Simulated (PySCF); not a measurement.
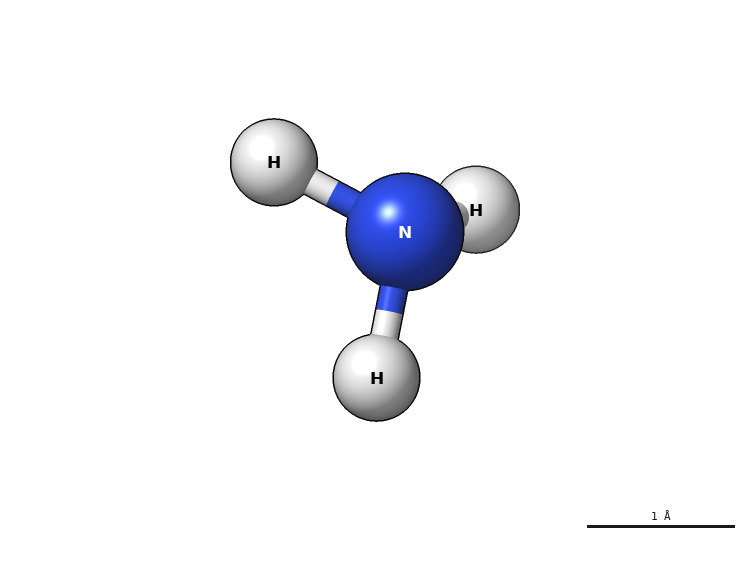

The computed structure is the end point of a PBE0-D4/def2-TZVP optimisation. No frequency run is at hand to confirm it as a minimum.

Describe the molecule.

The molecule is NH₃. The point group is C3v. Coordination: 1 N trigonal pyramidal.

The PBE0-D4/def2-TZVP relaxation behind this (4 atoms in its input) needed 2.7 s on 4 threads of Arm Neoverse V1. The host was shared, so the time is rough.
